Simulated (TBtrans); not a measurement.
# Alkanediamine-4 between adatoms on two Ag(111) faces, 3 x 3 cell: one junction, two ways to compute it

The conductance of alkanediamine-4 between adatoms on two Ag(111) faces, 3 x 3 cell, counted for one cell of the surface net, at zero bias, for electrons of each energy, on one geometry (PBE, SIESTA), by DZP basis; SZP basis. SZ, SZP and DZP are atomic-orbital bases of growing size. The atoms stand where they were built, without relaxation. Both spins are treated alike.

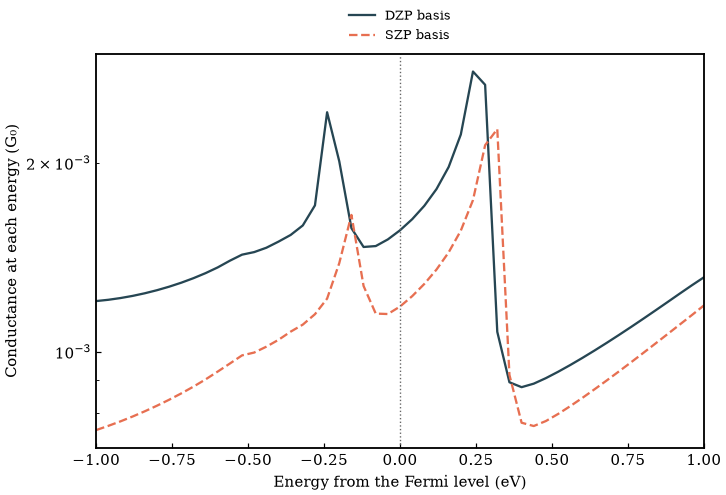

| run | conductance at the Fermi level (G₀ = 2e²/h) |
| --- | --- |
| DZP basis | 0.00156 |
| SZP basis | 0.00118 |

At the Fermi level the largest conductance, 0.00156 G₀ (DZP basis), is 1.3 times the smallest, 0.00118 G₀ (SZP basis). Elsewhere in the window they part by up to a factor of 2.1. Peaks and dips narrower than the step between energies can be missed or misdrawn.

Measured cost of this study's runs, whether or not they are used above (TBtrans, transmission, PBE, Ag37H6C2N, 92 atoms, k-mesh 4×4×2, transverse mesh 4×4), all on 8 MPI ranks of Arm Neoverse V1, shared host:

| basis | wall time |
| --- | --- |
| DZP | 16 min |
| SZP | 5.2 min |

Each time is that of one step. Some steps read the files of earlier runs, which need not all be listed here.
